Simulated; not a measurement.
# Band structure of BaZrO₃

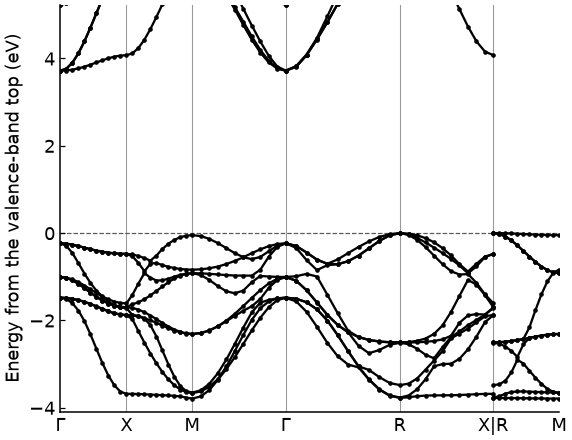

BaZrO₃, cubic, space group Pm3̄m (No. 221), a = 4.211 Å. These bands were taken from an r²SCAN calculation by the program (a plane-wave cutoff of 500 eV and 6 × 6 × 6 k-points). Dots are the computed points. Zero is the top of the valence band.

Along this path the valence-band top lies at R and the conduction-band bottom at Γ. The gap between them is 3.72 eV and indirect; the smallest vertical gap is 3.95 eV, at Γ. The top valence bands (9 of them) reach down to −3.8 eV. The run leaves out spin–orbit coupling, which splits some of these bands by up to a few tenths of an eV.

```
point  highest filled (eV)  lowest empty (eV)  difference (eV)
    Γ                −0.23               3.72             3.95
    X                −0.47               4.07             4.55
    M                −0.05               6.14             6.18
    R                 0.00               6.64             6.64
```

Some of these levels lie outside the frame of the plot.

Run time: 6.2 s on 4 threads of AMD EPYC 9R14 (Zen 4), shared host (SCF, bands and DOS, r2SCAN, BaZrO3, 5 atoms, k-mesh 6×6×6, cutoff 500 eV, dense mesh 10×10×10).
